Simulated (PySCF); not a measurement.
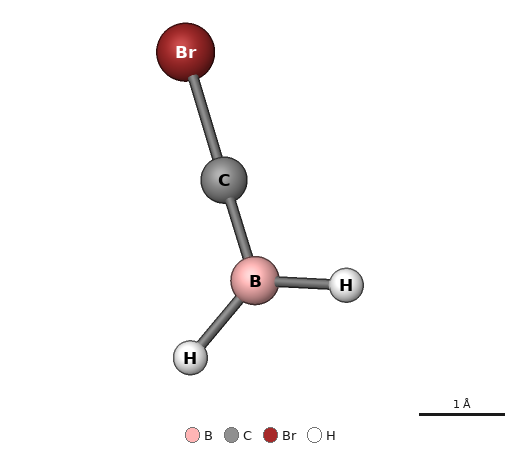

Figure made from data computed with PySCF.

What is the molecular formula?

CH₂BBr, 5 atoms: 1 carbon, 2 hydrogen, 1 boron and 1 bromine.

How many bonds of each kind are drawn?

2 B–H, 1 C–B, 1 C–Br. Sticks follow a distance rule.

The PBE0-D4/def2-TZVP run behind this (5 atoms in its input) took 11 s on 2 threads of AMD EPYC 9R45. The host was shared with other jobs, which can slow a run.
